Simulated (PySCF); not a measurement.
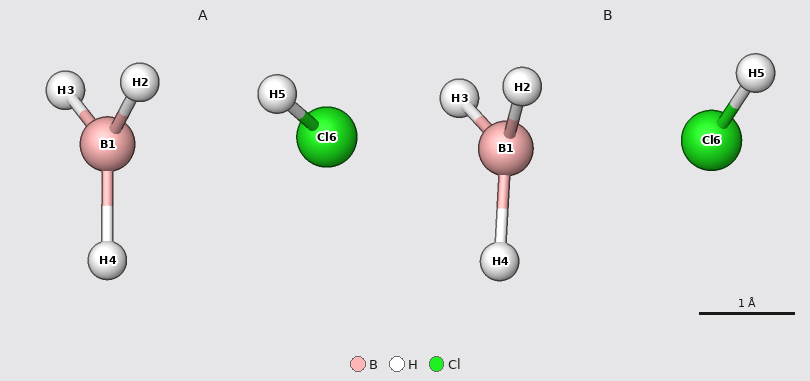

Two geometries of BH₄Cl (started from a transition state, displaced along its imaginary mode), drawn at one scale. One is the start of a relaxation, the other its converged end. Style: ball-and-stick. Shown from a free direction.

Computed with PySCF 2.14.0, RKS PBE0-D4/def2-TZVP, density fitting. 

Which geometry has the lower energy?

Answer. Structure B is the relaxed one. H5 moves most after the best rigid fit: 0.80 Å. Largest moves by element: H 0.80 Å, Cl 0.22 Å, B 0.10 Å. Near-neighbour distances that change, for instance: B1–Cl6 2.445 → 2.286 Å, H5–Cl6 1.171 → 1.282 Å, B1–H3 1.228 → 1.196 Å, B1–H2 1.177 → 1.199 Å. Among the angles between lasting bonds that change: H3–B1–H4 122.1° → 119.2°. Over 19 geometry steps the energy falls by 53.4 kJ/mol. The run took 2.6 min on 4 threads of AMD EPYC, on a shared host.
